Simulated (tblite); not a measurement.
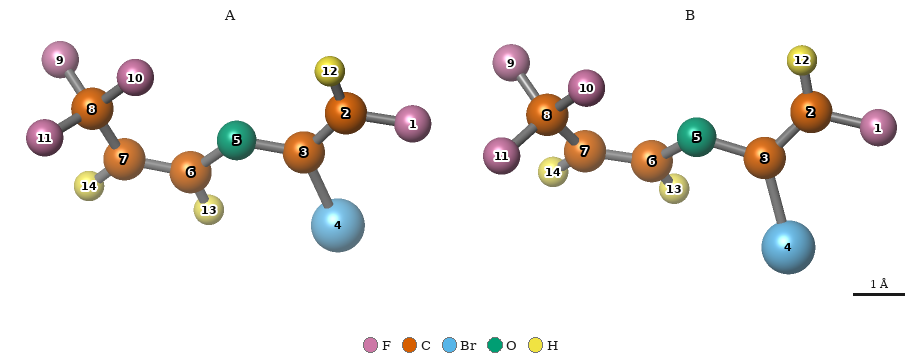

Two geometries of C5H3BrF4O, drawn at one scale. One is the start of a relaxation, the other its converged end. Style: ball-and-stick. Shown from a free direction.

Level of theory: GFN2-xTB geometry optimisation, gas phase (tblite 0.8.0). 

> Which one is relaxed?

Structure A is the relaxed one. The energy falls by 0.154 eV in 89 geometry steps. Br4 moves most after the best rigid fit: 0.96 Å. Largest moves by element: Br 0.96 Å, H 0.63 Å, F 0.38 Å, C 0.23 Å, O 0.11 Å. Near-neighbour distances that change, for instance: C3–O5 1.403 → 1.347 Å, C3–Br4 1.859 → 1.905 Å, O5–C6 1.369 → 1.342 Å, F1–C2 1.358 → 1.333 Å. Bond angles that change, for instance: C3–O5–C6 121.1° → 123.9°, F1–C2–H12 111.9° → 114.5°, O5–C6–H13 115.1° → 117.5°. Among other motions, groups turn about C3–O5 by about 30°. Cost: 0.84 s on 1 thread of Intel(R) Xeon(R) Platinum 8488C, with other jobs on the host.
